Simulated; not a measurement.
# Single-point calculation, with input and output: C2H6AlO

- system: C2H6AlO, multiplicity 2, SMILES [CH2][Al]([CH3])[OH]
- method: B3LYP/6-31G*, UKS

A bond length was changed on purpose from its optimised value.

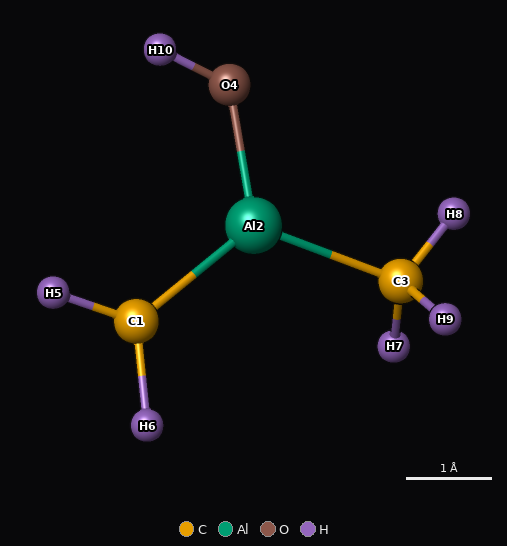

Fig. 1: The input geometry (ball-and-stick view, seen at a tilt; atoms are numbered from 1 in the order of the input). Sticks mark near contacts. Bond lengths as drawn: Al–C 1.93 to 1.94 Å, Al–O 1.70 Å, C–H 1.09 to 1.25 Å and H–O 0.96 Å.

## Input file
```yaml
crystal:
  periodic: [false, false, false]
  atoms:
    - {symbol: C, position_ang: [-1.033176, 1.477036, -0.204357]}
    - {symbol: Al, position_ang: [0.367724, 0.161936, -0.362957]}
    - {symbol: C, position_ang: [0.402824, -1.486864, 0.663343]}
    - {symbol: O, position_ang: [1.653324, 0.430436, -1.447057]}
    - {symbol: H, position_ang: [-1.079276, 2.410536, -0.763957]}
    - {symbol: H, position_ang: [-2.013100, 1.356400, 0.567300]}
    - {symbol: H, position_ang: [-0.501976, -2.079964, 0.496843]}
    - {symbol: H, position_ang: [1.263924, -2.106164, 0.402743]}
    - {symbol: H, position_ang: [0.448624, -1.283964, 1.738243]}
    - {symbol: H, position_ang: [1.724624, 1.210936, -1.993057]}
basis:
  gaussian:
    orbitals: "6-31G*"
total_charge: 0
output: {orbitals: {seedname: orbitals}}
accuracy: high
hamiltonian:
  xc: {name: B3LYP}
magnetization:
  spin_polarized: true
  initial_magnetization: 1
```

Run as:
```bash
dft run in.yaml --threads 1 --pin off --max-ram 2610MiB --events-out events.jsonl --progress --plain --runs-dir runs
```

## Output
```
Functional definition: B3LYP
  name "B3LYP"
  parameter a0 = 0.2
  parameter ax = 0.72
  parameter ac = 0.81
  exchange = (1 - a0 - ax)*slater_x + ax*b88_x + a0*exact_x
  correlation = (1 - ac)*vwn_rpa_c + ac*lyp_c
1711 factors; integrals over basis functions are off by at most 3.9e-9 eV
mean field evaluation 1: about -10804.0692 eV, gradient 5.3e1 eV
mean field evaluation 2: about -10785.0517 eV, gradient 8.4e1 eV
mean field evaluation 4: about -10815.5358 eV, gradient 3.1e0 eV
mean field evaluation 8: about -10815.7008 eV, gradient 2.0e-1 eV
mean field evaluation 16: about -10815.7011 eV, gradient 1.2e-4 eV
mean field -10815.70107024 eV, -397.4696831857 hartree, gradient 3.7e-8 eV, S^2 0.753501; 0 other end points of the search recorded, 0 dependent functions left out
reference -10815.70111350 eV, -397.4696847757 hartree; 20, 19 occupied and 56, 57 virtual orbitals, 1711 factors
Total energy: -10815.70111350 eV, -397.4696847757 hartree
```

## Key numbers

```tsv
quantity	value
outcome	converged
total energy	−397.469685 hartree
basis functions	76
⟨S²⟩	0.754
SCF solution under orbital rotations	stable
HOMO (either spin)	−6.41 eV
LUMO (either spin)	−2.51 eV
hardware	1 thread of Arm Neoverse V2, 24 GiB of memory available, shared host
wall time	11 s
peak memory	0.35 GiB
```
